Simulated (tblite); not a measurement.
**Geometry relaxation of Si$_{2}$P$_{4}$H$_{8}$**

System: Si$_{2}$P$_{4}$H$_{8}$, SMILES [SiH3]P1PPP1[SiH3].
Method: GFN2-xTB geometry optimisation, gas phase (tblite 0.8.0).

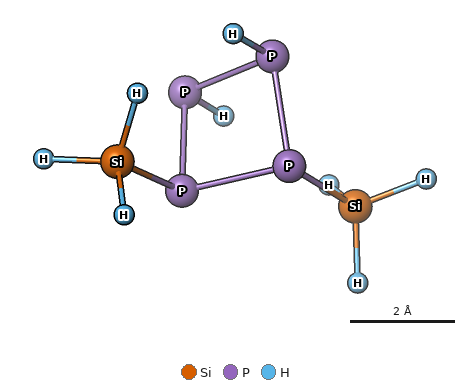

*The input geometry (ball-and-stick view, seen at a tilt).*

Bond lengths as drawn: H–P 1.41 to 1.42 Å, H–Si 1.48 to 1.49 Å, P–P 2.23 to 2.27 Å and P–Si 2.20 to 2.21 Å.

### Input file
```
{"job": {"xc": "GFN2-xTB", "basis": "xTB", "kind": "relax"}, "charge": 0, "multiplicity": 1}
Si    -2.529100     0.208400    -1.119500
P     -0.723400     1.015700    -0.157300
P     -0.750100     0.007300     1.873000
P      0.260100    -1.767200     0.917500
P      0.879500    -0.435300    -0.766000
Si     2.730600     0.492500    -0.006400
H     -3.733400     0.870900    -0.536900
H     -2.481800     0.511800    -2.568700
H     -2.643000    -1.261200    -0.923300
H      0.378800     0.622500     2.442000
H     -0.879200    -2.370700     0.326900
H      2.558600     0.954300     1.399000
H      3.831200    -0.501100    -0.040800
H      3.100600     1.651600    -0.861600
```

The first line tells a small driver script what to run in tblite; the rest is the geometry in Å.

Machine: 1 CPU thread, shared host.

Launched with:
```bash
OMP_NUM_THREADS=1 python <driver script> task.json out
```

### What the program printed
```
step      E/eV     max force
  0    -480.14076    1.743
  1    -480.27489    1.030
  2    -480.37487    0.608
  3    -480.40449    0.595
  4    -480.44851    0.583
  5    -480.48315    0.550
  6    -480.50749    0.403
  7    -480.51989    0.204
  8    -480.52856    0.223
  9    -480.53781    0.206
 10    -480.54596    0.209
 11    -480.55457    0.218
 12    -480.56746    0.243
 13    -480.58296    0.292
 14    -480.59361    0.235
 15    -480.59890    0.134
 16    -480.60208    0.120
 17    -480.60528    0.145
 18    -480.61017    0.189
 19    -480.61547    0.195
 20    -480.61946    0.141
 21    -480.62191    0.106
 22    -480.62402    0.119
 23    -480.62720    0.211
 24    -480.63309    0.328
 25    -480.64231    0.368
 26    -480.64993    0.256
 27    -480.65316    0.129
 28    -480.65484    0.090
 29    -480.65559    0.086
 30    -480.65651    0.085
 31    -480.65881    0.129
 32    -480.66286    0.182
 33    -480.66761    0.195
 34    -480.67144    0.168
 35    -480.67479    0.153
 36    -480.67746    0.170
 37    -480.68003    0.149
 38    -480.68223    0.129
 39    -480.68464    0.176
 40    -480.68651    0.140
 41    -480.69142    0.143
 42    -480.69374    0.155
 43    -480.69609    0.115
 44    -480.69712    0.076
 45    -480.69773    0.058
 46    -480.69828    0.077
 47    -480.69897    0.080
 48    -480.69967    0.076
 49    -480.70028    0.053
 50    -480.70076    0.063
 51    -480.70113    0.074
 52    -480.70143    0.063
 53    -480.70168    0.039
 54    -480.70195    0.041
 55    -480.70223    0.054
 56    -480.70248    0.051
 57    -480.70265    0.031
 58    -480.70280    0.030
 59    -480.70296    0.037
 60    -480.70320    0.056
 61    -480.70358    0.066
 62    -480.70413    0.068
 63    -480.70479    0.065
 64    -480.70530    0.039
 65    -480.70552    0.028
 66    -480.70560    0.020
 67    -480.70567    0.028
 68    -480.70577    0.032
 69    -480.70588    0.024
 70    -480.70595    0.018
 71    -480.70597    0.009
 72    -480.70598    0.005
 73    -480.70598    0.004
 74    -480.70598    0.006
 75    -480.70599    0.006
 76    -480.70599    0.005
 77    -480.70599    0.002
```

### Trajectory as extended XYZ (Å, eV, eV/Å), 12 frames, from step=0 to step=77
```
14
Properties=species:S:1:pos:R:3:forces:R:3 step=0 energy=-480.14076
Si   -2.5291    0.2084   -1.1195   -1.0530  -0.4860  -0.4140
P    -0.7234    1.0157   -0.1573    1.3640   0.3930   1.0120
P    -0.7501    0.0073    1.8730   -0.7020  -0.5200  -0.8000
P     0.2601   -1.7672    0.9175    0.5600   0.6130   0.4570
P     0.8795   -0.4353   -0.7660   -1.3420  -0.6530  -0.5180
Si    2.7306    0.4925   -0.0064    0.8820   0.5500   0.5330
H    -3.7334    0.8709   -0.5369    0.4930  -0.1600  -0.0400
H    -2.4818    0.5118   -2.5687    0.1590  -0.0440   0.3040
H    -2.6430   -1.2612   -0.9233   -0.0420   0.2210  -0.0730
H     0.3788    0.6225    2.4420    0.1130  -0.1250  -0.3660
H    -0.8792   -2.3707    0.3269    0.1290   0.4750   0.0110
H     2.5586    0.9543    1.3990    0.0910  -0.0370  -0.2360
H     3.8312   -0.5011   -0.0408   -0.3810   0.0870  -0.0310
H     3.1006    1.6516   -0.8616   -0.2730  -0.3150   0.1610
14
Properties=species:S:1:pos:R:3:forces:R:3 step=7 energy=-480.51989
Si   -2.5092    0.2090   -1.1042   -0.1050  -0.0320  -0.0520
P    -0.6392    1.0521   -0.0991   -0.0940  -0.0540  -0.1160
P    -0.8405   -0.0525    1.7960   -0.1140  -0.0330  -0.0960
P     0.3469   -1.6926    0.9711    0.1120   0.0690  -0.0080
P     0.8008   -0.4783   -0.8121    0.0960   0.0960   0.0550
Si    2.7061    0.4845   -0.0005    0.0910   0.0710   0.0370
H    -3.6811    0.8683   -0.5055    0.1950  -0.0140   0.0580
H    -2.4322    0.5089   -2.5410    0.1360   0.0060   0.1170
H    -2.6565   -1.2568   -0.9337    0.0600   0.1720   0.0050
H     0.3009    0.5428    2.3381   -0.0190   0.1030   0.1750
H    -0.7865   -2.2563    0.3771    0.0130  -0.1920  -0.0040
H     2.5715    0.9638    1.3967   -0.0310  -0.0720  -0.1680
H     3.7762   -0.5227   -0.0458   -0.1820  -0.0320  -0.0160
H     3.0421    1.6293   -0.8594   -0.1580  -0.0880   0.0120
14
Properties=species:S:1:pos:R:3:forces:R:3 step=14 energy=-480.59361
Si   -2.4945    0.2189   -1.1139    0.1810   0.1060   0.1050
P    -0.6330    1.0609   -0.1234    0.0040   0.1090  -0.0700
P    -0.9006   -0.0724    1.7250   -0.0750  -0.0220   0.1960
P     0.4178   -1.6373    0.9808    0.0420  -0.0870  -0.0030
P     0.8018   -0.4570   -0.8302    0.0150  -0.0690  -0.0220
Si    2.6958    0.4897   -0.0140   -0.1950  -0.0640  -0.0990
H    -3.5784    0.9041   -0.4083   -0.0420   0.0270  -0.0570
H    -2.3043    0.5332   -2.5263   -0.0710   0.0260  -0.0850
H    -2.6312   -1.2314   -0.9245   -0.0050  -0.0520  -0.0120
H     0.1566    0.5616    2.3947   -0.0840   0.0650   0.0810
H    -0.6582   -2.3385    0.4189    0.0560  -0.1250  -0.0020
H     2.5478    0.9522    1.3733    0.0070   0.0200   0.0270
H     3.6608   -0.6078   -0.0677    0.0680   0.0160  -0.0270
H     2.9190    1.6234   -0.9065    0.0970   0.0500  -0.0310
14
Properties=species:S:1:pos:R:3:forces:R:3 step=21 energy=-480.62191
Si   -2.4506    0.2469   -1.1073   -0.0460   0.0390  -0.0160
P    -0.6025    1.0751   -0.1037   -0.0710  -0.0400   0.0160
P    -0.9323   -0.0895    1.7294    0.0200  -0.0260  -0.0100
P     0.4431   -1.6319    0.9983   -0.0130  -0.0040   0.0550
P     0.7703   -0.4821   -0.8408    0.0560   0.0170   0.0390
Si    2.6562    0.4807   -0.0487    0.0520  -0.0060  -0.0320
H    -3.5465    0.9242   -0.4171   -0.0680   0.0600  -0.0090
H    -2.3013    0.5504   -2.5278   -0.0020   0.0440  -0.0620
H    -2.6122   -1.2050   -0.9304    0.0460  -0.0210   0.0110
H     0.0597    0.5917    2.4585   -0.0540  -0.0910   0.0080
H    -0.5774   -2.4244    0.4423    0.0300   0.0260   0.0920
H     2.5381    0.9466    1.3423   -0.0520   0.0060   0.0060
H     3.6352   -0.6034   -0.0934    0.0820  -0.0330  -0.0390
H     2.9196    1.6203   -0.9237    0.0210   0.0270  -0.0580
14
Properties=species:S:1:pos:R:3:forces:R:3 step=28 energy=-480.65484
Si   -2.4469    0.3155   -1.1317   -0.0080  -0.0080  -0.0100
P    -0.6022    1.0578   -0.0556    0.0020  -0.0360   0.0130
P    -1.0153   -0.1745    1.7179   -0.0110   0.0060  -0.0010
P     0.5144   -1.6028    1.0917   -0.0010   0.0100  -0.0040
P     0.7543   -0.5154   -0.8037   -0.0030   0.0020   0.0080
Si    2.6696    0.4722   -0.1221    0.0160   0.0070   0.0130
H    -3.5503    1.0086   -0.4601   -0.0050  -0.0210  -0.0300
H    -2.3006    0.6235   -2.5556    0.0320   0.0430   0.0220
H    -2.5357   -1.1407   -0.9383   -0.0850  -0.0070  -0.0270
H    -0.1499    0.5313    2.5645    0.0000  -0.0010   0.0180
H    -0.4164   -2.5224    0.5890    0.0030  -0.0170   0.0100
H     2.4781    0.9352    1.2607    0.0810   0.0230   0.0330
H     3.6646   -0.6029   -0.1801    0.0080   0.0350  -0.0040
H     2.9356    1.6141   -0.9989   -0.0290  -0.0370  -0.0410
14
Properties=species:S:1:pos:R:3:forces:R:3 step=35 energy=-480.67479
Si   -2.4495    0.3393   -1.1542   -0.0370   0.0040  -0.0180
P    -0.6175    1.0170   -0.0156    0.0030   0.0670  -0.0110
P    -1.0732   -0.2323    1.7269    0.0610  -0.0860   0.0530
P     0.5497   -1.5827    1.1588   -0.0360  -0.0260   0.0090
P     0.7609   -0.5367   -0.7663   -0.0360  -0.0540   0.1390
Si    2.6835    0.4811   -0.1415    0.0290  -0.0020  -0.0310
H    -3.5737    1.0366   -0.5260    0.0070   0.0290   0.0320
H    -2.2474    0.7332   -2.5500    0.0360  -0.0380   0.0050
H    -2.6204   -1.1133   -0.9918   -0.0060   0.0080  -0.0750
H    -0.2811    0.4815    2.6395   -0.0240   0.0230  -0.0440
H    -0.3117   -2.5888    0.6962    0.0220   0.0290  -0.0300
H     2.5700    0.9651    1.2464    0.0360   0.0280  -0.0880
H     3.7096   -0.5615   -0.2376   -0.0240  -0.0170   0.0190
H     2.9002    1.5609   -1.1071   -0.0320   0.0360   0.0400
14
Properties=species:S:1:pos:R:3:forces:R:3 step=42 energy=-480.69374
Si   -2.4447    0.4012   -1.1842   -0.0050  -0.0070   0.0320
P    -0.6445    0.9635    0.0628   -0.0240   0.0740   0.0280
P    -1.1559   -0.3593    1.7308   -0.0190  -0.0680   0.1200
P     0.6205   -1.5603    1.3043   -0.0870  -0.0490   0.0180
P     0.7450   -0.5847   -0.6543    0.1020  -0.0700  -0.0930
Si    2.6925    0.4787   -0.2177    0.0040   0.0010   0.0390
H    -3.5657    1.1187   -0.5715    0.0210   0.0290   0.0100
H    -2.1385    0.8469   -2.5416    0.0100  -0.0010  -0.0620
H    -2.6931   -1.0448   -1.1167    0.0150  -0.0210  -0.0440
H    -0.5379    0.4140    2.7216    0.0210   0.0100  -0.0030
H    -0.1023   -2.6743    0.8492    0.0100   0.0380   0.0230
H     2.6823    1.0263    1.1469    0.0000   0.0410  -0.0270
H     3.7286   -0.5535   -0.3214   -0.0430  -0.0110  -0.0270
H     2.8133    1.5271   -1.2302   -0.0040   0.0340  -0.0120
14
Properties=species:S:1:pos:R:3:forces:R:3 step=49 energy=-480.70028
Si   -2.4406    0.4080   -1.1937    0.0280  -0.0060   0.0190
P    -0.6544    0.9329    0.0929   -0.0290   0.0010  -0.0230
P    -1.1762   -0.3907    1.7656    0.0430   0.0070  -0.0210
P     0.6166   -1.5665    1.3354   -0.0070  -0.0330   0.0350
P     0.7565   -0.6016   -0.6299   -0.0510   0.0060   0.0120
Si    2.6950    0.4878   -0.2269   -0.0400  -0.0090   0.0060
H    -3.5509    1.1435   -0.5800    0.0270  -0.0020  -0.0130
H    -2.1095    0.8633   -2.5452    0.0080   0.0090  -0.0040
H    -2.7144   -1.0357   -1.1750    0.0160   0.0050  -0.0060
H    -0.5612    0.4061    2.7404    0.0120  -0.0260   0.0110
H    -0.0849   -2.6890    0.8751   -0.0160   0.0140   0.0100
H     2.7212    1.0697    1.1200   -0.0140   0.0220   0.0220
H     3.7156   -0.5543   -0.3488    0.0200  -0.0150  -0.0150
H     2.7866    1.5262   -1.2521    0.0020   0.0280  -0.0340
14
Properties=species:S:1:pos:R:3:forces:R:3 step=56 energy=-480.70248
Si   -2.4291    0.4089   -1.2007    0.0130   0.0090   0.0080
P    -0.6595    0.9288    0.1035    0.0360  -0.0330   0.0160
P    -1.1752   -0.4011    1.7749   -0.0060   0.0110  -0.0030
P     0.6178   -1.5765    1.3540   -0.0020   0.0020  -0.0060
P     0.7478   -0.6104   -0.6143   -0.0100   0.0250   0.0150
Si    2.6838    0.4931   -0.2327   -0.0140  -0.0020  -0.0110
H    -3.5307    1.1549   -0.5898   -0.0310   0.0030   0.0010
H    -2.0929    0.8762   -2.5463    0.0240   0.0050  -0.0100
H    -2.7080   -1.0326   -1.1971    0.0100  -0.0100   0.0020
H    -0.5658    0.3885    2.7585    0.0090   0.0000  -0.0040
H    -0.0879   -2.6968    0.8967   -0.0080  -0.0010   0.0000
H     2.7208    1.0909    1.1091   -0.0130  -0.0090  -0.0130
H     3.7040   -0.5492   -0.3696    0.0140   0.0030   0.0100
H     2.7743    1.5247   -1.2683   -0.0220  -0.0020  -0.0040
14
Properties=species:S:1:pos:R:3:forces:R:3 step=63 energy=-480.70479
Si   -2.4050    0.4212   -1.1997   -0.0140  -0.0100  -0.0440
P    -0.6472    0.9271    0.1281   -0.0230  -0.0080  -0.0080
P    -1.1736   -0.4045    1.7941   -0.0180   0.0060   0.0080
P     0.6082   -1.5936    1.3676    0.0250   0.0160  -0.0160
P     0.7360   -0.6236   -0.6013   -0.0300  -0.0380  -0.0090
Si    2.6640    0.4934   -0.2517    0.0300   0.0360  -0.0020
H    -3.5292    1.1548   -0.6099    0.0180  -0.0100  -0.0090
H    -2.0431    0.8918   -2.5423    0.0040  -0.0090   0.0640
H    -2.6761   -1.0247   -1.2130    0.0150   0.0370   0.0080
H    -0.5511    0.3741    2.7779    0.0020   0.0110   0.0040
H    -0.1073   -2.7086    0.9139   -0.0050  -0.0020  -0.0160
H     2.6934    1.1005    1.0844   -0.0010   0.0130   0.0150
H     3.7021   -0.5313   -0.3762    0.0170  -0.0080  -0.0090
H     2.7282    1.5228   -1.2941   -0.0180  -0.0340   0.0140
14
Properties=species:S:1:pos:R:3:forces:R:3 step=70 energy=-480.70595
Si   -2.3975    0.4250   -1.2031   -0.0020   0.0010   0.0080
P    -0.6498    0.9178    0.1394   -0.0100   0.0100   0.0110
P    -1.1760   -0.4105    1.8082    0.0040  -0.0020  -0.0020
P     0.6068   -1.5996    1.3754    0.0000   0.0030   0.0030
P     0.7289   -0.6345   -0.5939    0.0160  -0.0070   0.0000
Si    2.6565    0.4936   -0.2562    0.0010  -0.0090   0.0010
H    -3.5262    1.1569   -0.6226    0.0050  -0.0010  -0.0050
H    -2.0053    0.9078   -2.5291   -0.0030   0.0030   0.0000
H    -2.6674   -1.0183   -1.2269    0.0010  -0.0020   0.0000
H    -0.5509    0.3710    2.7890   -0.0020   0.0020  -0.0060
H    -0.1104   -2.7136    0.9206   -0.0020  -0.0030  -0.0030
H     2.6920    1.1155    1.0737   -0.0030  -0.0020   0.0000
H     3.7059   -0.5208   -0.3859   -0.0060   0.0050  -0.0010
H     2.6925    1.5092   -1.3107    0.0010   0.0010  -0.0050
14
Properties=species:S:1:pos:R:3:forces:R:3 step=77 energy=-480.70599
Si   -2.3964    0.4256   -1.2026   -0.0010   0.0010   0.0000
P    -0.6503    0.9174    0.1420    0.0000   0.0000  -0.0010
P    -1.1767   -0.4128    1.8086    0.0010   0.0000   0.0020
P     0.6076   -1.5999    1.3778   -0.0020  -0.0010   0.0000
P     0.7295   -0.6354   -0.5918    0.0000  -0.0010   0.0000
Si    2.6563    0.4935   -0.2573    0.0010  -0.0010   0.0000
H    -3.5257    1.1584   -0.6252    0.0010  -0.0010   0.0000
H    -2.0040    0.9105   -2.5278    0.0000   0.0010  -0.0010
H    -2.6660   -1.0178   -1.2282    0.0010   0.0000   0.0000
H    -0.5540    0.3707    2.7891   -0.0010   0.0000   0.0000
H    -0.1086   -2.7146    0.9223    0.0010   0.0010   0.0000
H     2.6907    1.1160    1.0723    0.0000   0.0000   0.0010
H     3.7061   -0.5197   -0.3879   -0.0010   0.0010   0.0010
H     2.6907    1.5076   -1.3135    0.0010   0.0010  -0.0020
```

### Key numbers

```json
{"quantity": "outcome", "value": "converged"}
{"quantity": "total energy", "value": "−480.7060 eV"}
{"quantity": "wall time", "value": "0.74 s"}
{"quantity": "peak memory", "value": "0.18 GiB"}
```

Hardware: one thread of Intel Xeon Platinum 8581C. The machine was shared with other jobs.
